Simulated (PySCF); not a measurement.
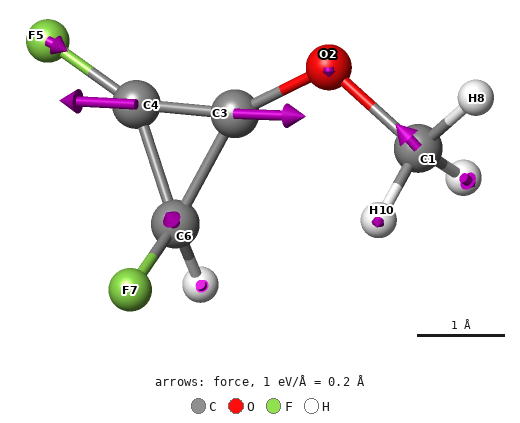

Starting geometry of C$_{4}$H$_{4}$F$_{2}$O with the computed forces as purple arrows. Style: ball-and-stick. Shown at a tilt.

The start comes from GFN2-xTB. Its atoms were then displaced at random by about 0.01 Å.

Level of theory: PBE0-D3(BJ)/def2-SVP geometry optimisation, gas phase in PySCF. 

> Is this structure relaxed? If not, where do the atoms go?

It isn't relaxed: the largest force vector, on a C atom, is 4.98 eV/Å. The final displacements have little in common with the starting forces (cosine between the two patterns 0.25). The largest move after the best rigid fit is that of an H atom, 0.11 Å. Largest moves by element: H 0.11 Å, F 0.05 Å, C 0.04 Å, O 0.02 Å. Among the contacts that change: C–C 1.257 → 1.304 Å, C–O 1.455 → 1.418 Å, C–F 1.342 → 1.308 Å, C–H 1.069 → 1.102 Å. Among the angles between lasting bonds that change: F–C–C 142.5° → 145.2°, O–C–H 108.4° → 111.0°, H–C–H 112.1° → 109.7°. Over 8 geometry steps the energy falls by 4.37 kcal/mol.

The PBE0-D3(BJ)/def2-SVP geometry optimisation behind this (11 atoms in its input) took 76 s (wall time) on one thread of Arm Neoverse N1, with a peak memory of 0.5 GiB. The host was shared, so the time is rough.
